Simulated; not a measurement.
# Hf2Br3: one candidate structure, part 2 of 3

Aim: relax Hf2Br3 from this start, Mg3P2 type (Pn-3m, No. 224), and see where it ends.

DFT PBE, scalar-relativistic, plane waves, PAW.

### 3 Relaxing cell and atoms

File input.yaml:

```yaml
crystal:
  lattice:
    - [6.648614005, 0.0, 0.0]
    - [0.0, 6.648614005, 0.0]
    - [0.0, 0.0, 6.648614005]
  atoms:
    - { symbol: Hf, position: [0.25, 0.25, 0.25] }
    - { symbol: Hf, position: [0.25, 0.75, 0.75] }
    - { symbol: Hf, position: [0.75, 0.75, 0.25] }
    - { symbol: Hf, position: [0.75, 0.25, 0.75] }
    - { symbol: Br, position: [0.0, 0.5, 0.5] }
    - { symbol: Br, position: [0.0, 0.5, 0.0] }
    - { symbol: Br, position: [0.5, 0.0, 0.5] }
    - { symbol: Br, position: [0.0, 0.0, 0.5] }
    - { symbol: Br, position: [0.5, 0.0, 0.0] }
    - { symbol: Br, position: [0.5, 0.5, 0.0] }
basis:
  ecutwfc: 420
kpoints:
  mp_grid: { grid: [6, 6, 6] }
hamiltonian:
  xc: pbe
scf:
  occupations: { method: gaussian, width: 0.1 }
output:
  forces: true
  stress: true
  eigenvalues: true
relax:
  adjacent_minimum: "off"
  f_tol: 0.01
  max_steps: 80
  cell: { stress_tol: 0.05 }
```

Command:

```sh
> dft run input.yaml --threads 1 --pin off --max-ram 2560MiB --backend cpu --events-out ev --progress --plain --runs-dir out
```

What it wrote:

```text
Warning: RAYON_NUM_THREADS=1 ignored (pool sized by the plan → 1); use --threads N
Engine: dft, aarch64-unknown-linux-gnu
[... 4 set-up lines as earlier in the session ...]
  parameter kappa = 0.804
  parameter beta = 0.06672455060314922
  exchange = pbe_x(kappa = kappa, mu = beta*pi^2/3)
  correlation = pbe_c(beta = beta)
Crystal: 10 atoms, lattice volume = 293.896 Å³
Basis set: ecut = 420 eV, 5743 PW (Γ), exchange–correlation on 90×90×90 points (8 copies of the dense FFT grid, shifted against one another)
Bands: 88, of which v1, the nominal top of the filled ones, is band 73 counted from 1 (72 counted from 0)
[... 2 set-up lines as earlier in the session ...]
k-points: 20 of 216
Non-local potential: Hf, projectors of the file, l = 0: 3, l = 1: 2, l = 2: 2, l = 3: 3
Non-local potential: Br, projectors of the file, l = 0: 2, l = 1: 2, l = 2: 2
PAW form: soft (Blöchl's): semilocal exchange-correlation on the pseudo side does not see the compensation charge
PAW one-centre angular grid: Hf, 590 points (default); XC on 64 Gauss nodes
PAW one-centre angular grid: Br, 110 points (default); XC on 64 Gauss nodes
Initial density: superposition of atomic densities (neutral atoms: chi_scale 0, normalization atom), corrected by the library's trained network
Initial wavefunctions: pseudopotential atomic-orbital guess
Functional: x = pbe(κ = 0.804, μ = 0.2195149727645171), c = pbe(β = 0.06672455060314922)
SCF iter   1: F=—  HF=-79582.994866 eV  |F-HF|=—  |Δ(HF+E_count)|=         —  Δρ=4.86e-3  dr2=6.21e-2  ethr=1.77e-3  ⟨swp⟩=6.0  Hψ=6263  notcnv=0
preconditioner: auto → LDOS  [metal: Δε(μ)=0.008 eV  Ē_g=11.686 eV  σ=0.100 eV  W_gap=0.05  n_scr=80 (ndim 8)  ℏωp=23.1 eV  f_vac=0.062  D(μ)=21.48/eV (n_scr^D=250)  β→1.0]
SCF iter   2: F=—  HF=-79583.000943 eV  |F-HF|=—  |Δ(HF+E_count)|=   6.08e-3  Δρ=1.60e-3  dr2=8.02e-3  ethr=4.25e-5  ⟨swp⟩=2.0  Hψ=3192  notcnv=0
SCF iter   3: F=—  HF=-79583.001893 eV  |F-HF|=—  |Δ(HF+E_count)|=   9.51e-4  Δρ=5.41e-4  dr2=1.34e-3  ethr=5.49e-6  ⟨swp⟩=2.0  Hψ=2853  notcnv=0
SCF iter   4: F=—  HF=-79583.001904 eV  |F-HF|=—  |Δ(HF+E_count)|=   1.04e-5  Δρ=1.87e-4  dr2=2.39e-4  ethr=9.15e-7  ⟨swp⟩=2.0  Hψ=2366  notcnv=0
SCF iter   5: F=—  HF=-79583.001949 eV  |F-HF|=—  |Δ(HF+E_count)|=   4.49e-5  Δρ=1.29e-4  dr2=9.89e-5  ethr=1.63e-7  ⟨swp⟩=2.0  Hψ=2722  notcnv=0
SCF iter   6: F=—  HF=-79583.001805 eV  |F-HF|=—  |Δ(HF+E_count)|=   1.44e-4  Δρ=6.34e-5  dr2=1.66e-5  ethr=6.77e-8  ⟨swp⟩=2.0  Hψ=3078  notcnv=0
SCF iter   7: F=—  HF=-79583.001805 eV  |F-HF|=—  |Δ(HF+E_count)|=   7.93e-8  Δρ=1.69e-5  dr2=1.58e-6  ethr=1.13e-8  ⟨swp⟩=2.0  Hψ=2738  notcnv=0
SCF iter   8: F=-79583.001805 eV  HF=-79583.001805 eV  |F-HF|=4.92e-8  |Δ(HF+E_count)|=   1.75e-7  Δρ=5.00e-6  dr2=6.71e-8  ethr=6.85e-11  ⟨swp⟩=8.4  Hψ=9198  notcnv=0
SCF 1 converged in 8 iterations: F = -79583.001805 eV  dr2 = 6.71e-8
relax step   1: F+E_penalty+E_count = -79583.00180483 eV  Δ(F+E_penalty+E_count) = +0.000e0 eV  max|allowed force component| = 8.905e-18 eV/Å  Δτ_max = 0.0000 Å  P = -3.911 GPa  Ω = 293.896 Å³  (8 SCF iters, dr2 threshold 1.00e-7 eV, accepted)
Crystal: 10 atoms, lattice volume = 255.765 Å³
Basis set: ecut = 420 eV, 4945 PW (Γ), exchange–correlation on 90×90×90 points (8 copies of the dense FFT grid, shifted against one another)
Initial density: handed on by an earlier stage of this run
Initial wavefunctions: those handed on with the density
iter 1 solved again at ethr=4.80e-4 eV; its pass at ethr=3.10e-3 eV (dr2=7.01e-1 eV) is discarded
SCF iter   1: F=—  HF=-79583.380747 eV  |F-HF|=—  |Δ(HF+E_count)|=         —  Δρ=1.11e-2  dr2=6.90e-1  ethr=4.80e-4  ⟨swp⟩=1.1  Hψ=8995  notcnv=0
preconditioner: auto → LDOS  [metal: Δε(μ)=0.020 eV  Ē_g=11.971 eV  σ=0.100 eV  W_gap=0.11  n_scr=80 (ndim 8)  ℏωp=24.8 eV  f_vac=0.032  D(μ)=19.48/eV (n_scr^D=250)  β→1.0]
SCF iter   2: F=—  HF=-79583.190316 eV  |F-HF|=—  |Δ(HF+E_count)|=   1.90e-1  Δρ=5.74e-3  dr2=1.19e-1  ethr=4.72e-4  ⟨swp⟩=2.0  Hψ=2519  notcnv=0
SCF iter   3: F=—  HF=-79583.185328 eV  |F-HF|=—  |Δ(HF+E_count)|=   4.99e-3  Δρ=3.59e-3  dr2=6.23e-2  ethr=8.15e-5  ⟨swp⟩=2.0  Hψ=2713  notcnv=0  defer=1
SCF iter   4: F=—  HF=-79583.172069 eV  |F-HF|=—  |Δ(HF+E_count)|=   1.33e-2  Δρ=9.21e-4  dr2=2.68e-3  ethr=4.27e-5  ⟨swp⟩=2.0  Hψ=2256  notcnv=0  defer=1
SCF iter   5: F=—  HF=-79583.172336 eV  |F-HF|=—  |Δ(HF+E_count)|=   2.68e-4  Δρ=2.05e-4  dr2=1.11e-4  ethr=1.84e-6  ⟨swp⟩=2.0  Hψ=3010  notcnv=0  defer=1
SCF iter   6: F=—  HF=-79583.172103 eV  |F-HF|=—  |Δ(HF+E_count)|=   2.33e-4  Δρ=1.05e-4  dr2=1.98e-5  ethr=7.63e-8  ⟨swp⟩=2.1  Hψ=3170  notcnv=0  defer=11
SCF iter   7: F=—  HF=-79583.172122 eV  |F-HF|=—  |Δ(HF+E_count)|=   1.88e-5  Δρ=2.52e-5  dr2=1.95e-6  ethr=1.36e-8  ⟨swp⟩=2.4  Hψ=3175  notcnv=0  defer=13
SCF iter   8: F=-79583.172123 eV  HF=-79583.172123 eV  |F-HF|=2.88e-8  |Δ(HF+E_count)|=   8.63e-7  Δρ=8.17e-6  dr2=2.41e-7  ethr=6.85e-10  ⟨swp⟩=10.4  Hψ=8032  notcnv=0
the search or the solves at the SCF's close seem to have found levels that the self-consistency loop had missed (the run counts 1). By its estimate they hold under 1e-12 electrons; where the run keeps them, the occupations were computed again with them
SCF 2 converged in 8 iterations: F = -79583.172123 eV  dr2 = 2.41e-7
relax step   2: F+E_penalty+E_count = -79583.17212289 eV  Δ(F+E_penalty+E_count) = -1.703e-1 eV  max|allowed force component| = 1.249e-17 eV/Å  Δτ_max = 0.0000 Å  P = +3.624 GPa  Ω = 255.765 Å³  energy of the carried Pulay correction = +4.097e-3 eV  (8 SCF iters, dr2 threshold 1.00e-6 eV, accepted)
Crystal: 10 atoms, lattice volume = 272.788 Å³
Basis set: ecut = 420 eV, 5377 PW (Γ), exchange–correlation on 90×90×90 points (8 copies of the dense FFT grid, shifted against one another)
iter 1 solved again at ethr=1.19e-4 eV; its pass at ethr=3.10e-3 eV (dr2=1.74e-1 eV) is discarded
SCF iter   1: F=—  HF=-79583.369924 eV  |F-HF|=—  |Δ(HF+E_count)|=         —  Δρ=5.24e-3  dr2=1.72e-1  ethr=1.19e-4  ⟨swp⟩=1.6  Hψ=7613  notcnv=0
preconditioner: auto → LDOS  [metal: Δε(μ)=0.005 eV  Ē_g=11.851 eV  σ=0.100 eV  W_gap=0.03  n_scr=80 (ndim 8)  ℏωp=24.0 eV  f_vac=0.046  D(μ)=19.88/eV (n_scr^D=250)  β→1.0]
SCF iter   2: F=—  HF=-79583.322805 eV  |F-HF|=—  |Δ(HF+E_count)|=   4.71e-2  Δρ=2.71e-3  dr2=3.07e-2  ethr=1.18e-4  ⟨swp⟩=2.0  Hψ=2233  notcnv=0
SCF iter   3: F=—  HF=-79583.321608 eV  |F-HF|=—  |Δ(HF+E_count)|=   1.20e-3  Δρ=1.78e-3  dr2=1.70e-2  ethr=2.11e-5  ⟨swp⟩=2.0  Hψ=2902  notcnv=0
SCF iter   4: F=—  HF=-79583.317937 eV  |F-HF|=—  |Δ(HF+E_count)|=   3.67e-3  Δρ=4.82e-4  dr2=7.56e-4  ethr=1.16e-5  ⟨swp⟩=2.0  Hψ=2302  notcnv=0
SCF iter   5: F=—  HF=-79583.317993 eV  |F-HF|=—  |Δ(HF+E_count)|=   5.55e-5  Δρ=1.07e-4  dr2=2.96e-5  ethr=5.18e-7  ⟨swp⟩=2.0  Hψ=3041  notcnv=0
SCF iter   6: F=—  HF=-79583.317951 eV  |F-HF|=—  |Δ(HF+E_count)|=   4.18e-5  Δρ=6.01e-5  dr2=6.50e-6  ethr=2.03e-8  ⟨swp⟩=2.1  Hψ=3270  notcnv=0
SCF iter   7: F=-79583.317957 eV  HF=-79583.317957 eV  |F-HF|=2.28e-7  |Δ(HF+E_count)|=   6.34e-6  Δρ=1.47e-5  dr2=7.81e-7  ethr=6.85e-10  ⟨swp⟩=5.6  Hψ=8821  notcnv=0
SCF 3 converged in 7 iterations: F = -79583.317957 eV  dr2 = 7.81e-7
relax step   3: F+E_penalty+E_count = -79583.31795706 eV  Δ(F+E_penalty+E_count) = -1.458e-1 eV  max|allowed force component| = 1.203e-17 eV/Å  Δτ_max = 0.0000 Å  P = -0.572 GPa  Ω = 272.788 Å³  energy of the carried Pulay correction = +2.200e-3 eV  (7 SCF iters, dr2 threshold 1.00e-6 eV, accepted)
[... 10 lines left out ...]
relax step   4: F+E_penalty+E_count = -79583.32312966 eV  Δ(F+E_penalty+E_count) = -5.173e-3 eV  max|allowed force component| = 1.850e-17 eV/Å  Δτ_max = 0.0000 Å  P = -0.064 GPa  Ω = 270.335 Å³  energy of the carried Pulay correction = +2.466e-3 eV  (5 SCF iters, dr2 threshold 8.19e-7 eV, accepted)
[... 10 lines left out ...]
relax step   5: F+E_penalty+E_count = -79583.32322078 eV  Δ(F+E_penalty+E_count) = -9.112e-5 eV  max|allowed force component| = 2.093e-17 eV/Å  Δτ_max = 0.0000 Å  P = -0.001 GPa  Ω = 270.042 Å³  energy of the carried Pulay correction = +2.498e-3 eV  (6 SCF iters, dr2 threshold 1.03e-8 eV, accepted)
Initial wavefunctions: pseudopotential atomic-orbital guess (no wavefunctions were taken with the density)
iter 1 solved again at ethr=4.34e-8 eV; its pass at ethr=3.10e-3 eV (dr2=6.34e-5 eV) is discarded
SCF iter   1: F=—  HF=-79583.320661 eV  |F-HF|=—  |Δ(HF+E_count)|=         —  Δρ=5.56e-5  dr2=1.11e-6  ethr=4.34e-8  ⟨swp⟩=5.0  Hψ=12900  notcnv=0
preconditioner: auto → LDOS  [metal: Δε(μ)=0.014 eV  Ē_g=11.870 eV  σ=0.100 eV  W_gap=0.08  n_scr=80 (ndim 8)  ℏωp=24.1 eV  f_vac=0.042  D(μ)=20.12/eV (n_scr^D=250)  β→1.0]
SCF iter   2: F=—  HF=-79583.320551 eV  |F-HF|=—  |Δ(HF+E_count)|=   1.10e-4  Δρ=6.28e-5  dr2=8.58e-6  ethr=7.60e-10  ⟨swp⟩=3.0  Hψ=4647  notcnv=0
SCF iter   3: F=—  HF=-79583.320534 eV  |F-HF|=—  |Δ(HF+E_count)|=   1.77e-5  Δρ=1.24e-5  dr2=2.95e-7  ethr=7.60e-10  ⟨swp⟩=3.0  Hψ=4502  notcnv=0
SCF iter   4: F=—  HF=-79583.320533 eV  |F-HF|=—  |Δ(HF+E_count)|=   2.25e-7  Δρ=2.20e-6  dr2=2.12e-8  ethr=2.02e-10  ⟨swp⟩=2.0  Hψ=3245  notcnv=0
SCF iter   5: F=—  HF=-79583.320533 eV  |F-HF|=—  |Δ(HF+E_count)|=  5.53e-10  Δρ=1.25e-6  dr2=8.22e-9  ethr=1.45e-11  ⟨swp⟩=2.0  Hψ=2635  notcnv=0
SCF iter   6: F=—  HF=-79583.320533 eV  |F-HF|=—  |Δ(HF+E_count)|=   1.50e-9  Δρ=4.59e-7  dr2=1.07e-9  ethr=5.63e-12  ⟨swp⟩=2.6  Hψ=3098  notcnv=0
SCF iter   7: F=-79583.320533 eV  HF=-79583.320533 eV  |F-HF|=1.46e-11  |Δ(HF+E_count)|=  1.46e-10  Δρ=5.57e-8  dr2=6.74e-12  ethr=1.00e-12  ⟨swp⟩=3.4  Hψ=7130  notcnv=0
SCF 6 converged in 7 iterations: F = -79583.320533 eV  dr2 = 6.74e-12
relax step   6: F+E_penalty+E_count = -79583.32053345 eV  Δ(F+E_penalty+E_count) = +2.687e-3 eV  max|allowed force component| = 2.163e-17 eV/Å  Δτ_max = 0.0000 Å  P = +0.001 GPa  Ω = 270.042 Å³  stress off target by 6.52e-4 GPa  SCF on the basis re-selected at this cell (its energy is not comparable with the rows above)  (7 SCF iters)
basis re-selected at this cell: Δ(F+E_penalty+E_count) = +2.687e-3 eV, ΔP = +0.002 GPa vs the last step (what re-selecting the basis moved, of the pressure what is left beyond the Pulay correction that the steps carried, after the strain that the cell walked since its last selection, with what the two solves' SCF thresholds leave and, on support functions, any second-order correction that the steps lacked; it is no measure of the basis error at this ecutwfc). This SCF's stress stands 6.52e-4 GPa from its target on what of the cell is left free (relax.cell.stress_tol is 5.00e-2 GPa) and its largest allowed force component is 2.16e-17 eV/Å (relax.f_tol is 1.00e-2 eV/Å): within both
SCF converged after 7 iterations
Free energy (F): -79583.320533 eV
Harris-Foulkes:  -79583.320533 eV  (|F-HF|=1.46e-11)
Internal energy: -79583.219917 eV  (E = F + TS)
E sigma→0 (E₀):  -79583.270225 eV
Entropy (-TS):   -0.100617 eV (-10.062 meV/atom)
Fermi energy:    11.171967 eV
--- Per-component energies (eV) ---
  E_band       = -852.755081
  E_kinetic    = 2492.106408
  E_local      = -29565.361149  (includes V_loc(G=0)·N_el)
  E_nonlocal   = -4559.950109
  E_hartree    = 13406.904273
  E_xc         = -2778.432919
  E_vxc        = -1676.449786  (∫ρ·V_xc dr)
  E_paw        = -41181.920023  (= ΣΔE_a)
  E_vpaw       = 5643.091303  (= ΣTr[D̂ρ^β])
  E_aug_tail   = -0.000005  (compensation charges beyond the density's cutoff)
  E_ewald      = -17396.566393
  E_smearing   = -0.100617  (= −TS)
  E_closure    = -0.000000  (closes the sum)
  Σ components = -79583.320533   (vs F -79583.320533, Δ=0.00e0)
--- Forces (eV/Å), atoms counted from 1 ---
  atom   1  Hf    -0.00000000     0.00000000     0.00000000
  atom   2  Hf     0.00000000     0.00000000    -0.00000000
  atom   3  Hf    -0.00000000     0.00000000     0.00000000
  atom   4  Hf    -0.00000000     0.00000000    -0.00000000
  atom   5  Br     0.00000000     0.00000000    -0.00000000
  atom   6  Br    -0.00000000    -0.00000000     0.00000000
  atom   7  Br     0.00000000     0.00000000    -0.00000000
  atom   8  Br    -0.00000000    -0.00000000     0.00000000
  atom   9  Br    -0.00000000    -0.00000000     0.00000000
  atom  10  Br     0.00000000     0.00000000    -0.00000000
  max |Σ_I F_I| component: 3.47e-18 eV/Å
--- Stress (GPa, compression-positive) ---
        0.000652       0.000000      -0.000000
        0.000000       0.000652      -0.000000
       -0.000000      -0.000000       0.000652
  P = ⅓ Tr σ = 0.0007 GPa (0.007 kbar)
--- Band table (eV; the first three rows and the last of 20) ---
  k-point 0: bands = ["-52.4133", "-52.4130", "-52.4130", "-52.4130", "-21.1486", "-21.1486", "-21.1236", "-21.1236", "-21.1236", "-21.1166", "-21.1166", "-21.1166", "-20.9879", "-20.9756", "-20.9756", "-20.9756", "-7.4343", "-6.7530", "-6.7530", "-6.3235", "-6.3235", "-5.9026", "-2.4135", "-2.4135", "-2.4135", "-2.3939", "-2.3932", "-2.3932", "-2.3932", "-2.3932", "-2.3932", "-2.3932", "-2.3889", "-2.3889", "-2.3889", "-2.3869", "-2.3869", "-2.3702", "-2.3702", "-2.3702", "-2.3700", "-2.3695", "-2.3695", "-2.3695", "-2.3632", "-2.3632", "-2.3528", "-2.3528", "-2.3528", "-2.3521", "2.5716", "2.5716", "2.5716", "3.7818", "3.7818", "3.7818", "4.6208", "4.6208", "4.6208", "5.3597", "5.3597", "5.3597", "6.6472", "6.6472", "6.6472", "7.4912", "7.4912", "7.4912", "9.0609", "10.1654", "10.1654", "10.1654", "10.8973", "10.8973", "11.5596", "12.0427", "12.0427", "12.0427", "12.1727", "12.2794", "12.2794", "12.2794", "12.6937", "12.6937", "13.3104", "13.3104", "13.3104", "14.5235"]
  k-point 1: bands = ["-52.4133", "-52.4130", "-52.4130", "-52.4130", "-21.1469", "-21.1465", "-21.1253", "-21.1233", "-21.1233", "-21.1188", "-21.1169", "-21.1169", "-20.9871", "-20.9765", "-20.9757", "-20.9757", "-7.3891", "-6.7963", "-6.7271", "-6.3556", "-6.3036", "-5.9443", "-2.4135", "-2.4135", "-2.4114", "-2.3938", "-2.3932", "-2.3932", "-2.3932", "-2.3930", "-2.3930", "-2.3928", "-2.3892", "-2.3892", "-2.3886", "-2.3873", "-2.3869", "-2.3741", "-2.3703", "-2.3703", "-2.3698", "-2.3696", "-2.3696", "-2.3693", "-2.3640", "-2.3637", "-2.3528", "-2.3528", "-2.3527", "-2.3522", "2.6308", "2.6308", "2.7911", "3.6966", "3.6966", "3.9399", "4.6512", "4.6512", "4.6759", "5.2430", "5.2830", "5.2830", "6.4029", "6.6972", "6.6972", "6.9494", "7.4658", "7.4658", "9.2552", "10.2474", "10.3777", "10.3777", "10.9551", "11.0304", "11.2832", "11.9371", "12.0091", "12.0091", "12.2887", "12.2887", "12.4233", "12.6195", "12.6866", "12.8262", "13.1154", "13.3000", "13.3000", "14.0572"]
  k-point 2: bands = ["-52.4133", "-52.4131", "-52.4130", "-52.4130", "-21.1423", "-21.1406", "-21.1299", "-21.1247", "-21.1225", "-21.1225", "-21.1178", "-21.1178", "-20.9849", "-20.9787", "-20.9757", "-20.9757", "-7.2643", "-6.9188", "-6.6545", "-6.4405", "-6.2456", "-6.0442", "-2.4135", "-2.4135", "-2.4052", "-2.3936", "-2.3933", "-2.3932", "-2.3932", "-2.3924", "-2.3924", "-2.3917", "-2.3897", "-2.3897", "-2.3886", "-2.3879", "-2.3870", "-2.3841", "-2.3703", "-2.3703", "-2.3697", "-2.3697", "-2.3687", "-2.3685", "-2.3657", "-2.3649", "-2.3528", "-2.3528", "-2.3527", "-2.3523", "2.7863", "2.7863", "3.4004", "3.4938", "3.4938", "4.3886", "4.7228", "4.7228", "4.8477", "4.9044", "5.1227", "5.1227", "5.7902", "5.9330", "6.8063", "6.8063", "7.4079", "7.4079", "9.7260", "10.4724", "10.8284", "10.8982", "10.8982", "11.0145", "11.1223", "11.6779", "11.8553", "11.8553", "12.3121", "12.3121", "12.6817", "12.6892", "12.8560", "13.0766", "13.2727", "13.2727", "13.5384", "13.5911"]
  k-point 19: bands = ["-52.4131", "-52.4131", "-52.4131", "-52.4131", "-21.1432", "-21.1432", "-21.1432", "-21.1181", "-21.1181", "-21.1181", "-21.1175", "-21.1175", "-20.9855", "-20.9762", "-20.9762", "-20.9762", "-6.7453", "-6.7453", "-6.7453", "-6.5113", "-6.5113", "-6.5113", "-2.4129", "-2.4062", "-2.4062", "-2.4062", "-2.3946", "-2.3946", "-2.3946", "-2.3940", "-2.3940", "-2.3895", "-2.3890", "-2.3890", "-2.3890", "-2.3877", "-2.3877", "-2.3877", "-2.3697", "-2.3697", "-2.3697", "-2.3685", "-2.3685", "-2.3647", "-2.3647", "-2.3647", "-2.3545", "-2.3520", "-2.3520", "-2.3520", "3.7858", "4.3651", "4.3651", "4.3651", "4.3865", "4.3865", "4.3865", "4.5920", "4.6900", "4.6900", "5.1853", "5.1853", "5.1853", "5.3534", "5.3534", "5.3534", "5.6479", "5.6479", "10.6404", "10.7165", "10.7165", "10.7165", "11.2223", "11.2223", "11.4488", "11.4488", "11.4488", "12.1182", "12.1182", "12.1182", "12.8012", "12.8012", "12.8012", "13.6471", "13.6471", "13.6471", "13.7995", "14.3147"]
--- Relaxed structure (5 steps of the walk, 5 accepted, 1 SCFs on fresh bases) ---
  F+E_penalty+E_count = -79583.32053345 eV   max|allowed force component| = 2.163e-17 eV/Å   (the final SCF, on the basis selected at the relaxed cell)
  cell:  # Å, volume = 270.0419 Å³
    - [6.463638057182928, 2.7524748788534245e-33, -5.617295671129437e-35]
    - [1.596916912221083e-33, 6.463638057182928, 0.0]
    - [-1.2037062152420224e-34, 0.0, 6.463638057182928]
  atoms:
    - { symbol: Hf, position: [0.25000000000000006, 0.25000000000000006, 0.25000000000000006] }
    - { symbol: Hf, position: [0.25000000000000006, 0.7500000000000002, 0.7500000000000002] }
    - { symbol: Hf, position: [0.7500000000000002, 0.7500000000000002, 0.25000000000000006] }
    - { symbol: Hf, position: [0.7500000000000002, 0.25000000000000006, 0.7500000000000002] }
    - { symbol: Br, position: [1.1841703048180827e-33, 0.5000000000000001, 0.5000000000000001] }
    - { symbol: Br, position: [1.7664827349181756e-34, 0.5000000000000001, 8.948952728060865e-34] }
    - { symbol: Br, position: [0.5000000000000001, -4.063166772410225e-34, 0.5000000000000001] }
    - { symbol: Br, position: [9.66862075135425e-35, -4.128041656128448e-34, 0.5000000000000001] }
    - { symbol: Br, position: [0.5000000000000001, 3.6946623457084574e-34, -5.78820690355782e-34] }
    - { symbol: Br, position: [0.5000000000000001, 0.5000000000000001, -4.232048918833681e-35] }
```

Run time: 3.9 min. Hardware: 1 thread of Arm Neoverse V2, shared host; peak memory 0.73 GiB.

The steps of the relaxation:

```csv
step,E - E(step 1) (eV/cell),largest force component (eV/Å),pressure (GPa),volume (Å³)
1,0.0000,0.0000,-3.91,293.90
2,-0.1703,0.0000,3.62,255.77
3,-0.3162,0.0000,-0.57,272.79
4,-0.3213,0.0000,-0.06,270.33
5,-0.3214,0.0000,0.00,270.04
6,-0.3187,0.0000,0.00,270.04
```

Step 1 is the start. Step 6 repeats the geometry before it on a plane-wave basis chosen anew for that cell, so its energy need not be comparable with the rows above.

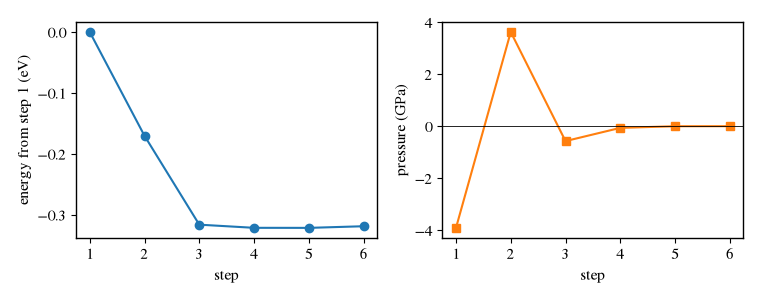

Energy and pressure along the relaxation.

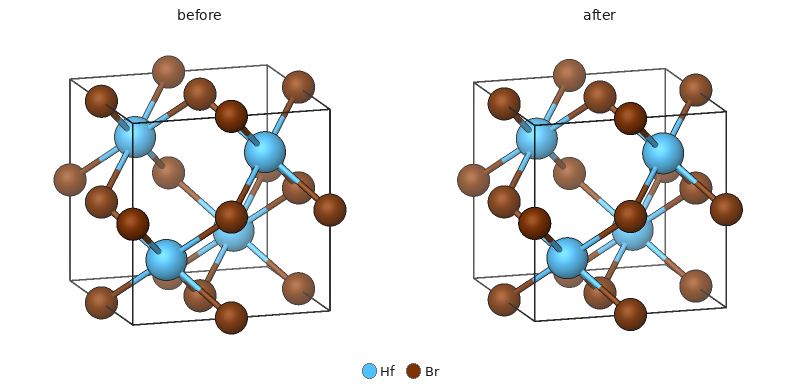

Before and after, at one scale.

|  | before | after | change |
| --- | --- | --- | --- |
| a (Å) | 6.649 | 6.464 | -2.8 % |
| b (Å) | 6.649 | 6.464 | -2.8 % |
| c (Å) | 6.649 | 6.464 | -2.8 % |
| volume (Å³/atom) | 29.39 | 27.00 | -8.1 % |
| shortest distance (Å) | 2.879 | 2.799 | -2.8 % |
| space group (0.01 Å) | Pn-3m | Pn-3m | same |

The run keeps the 48 symmetry operations of the start, so it could not have lowered the symmetry.

(Part 2 of 3 ends here.)
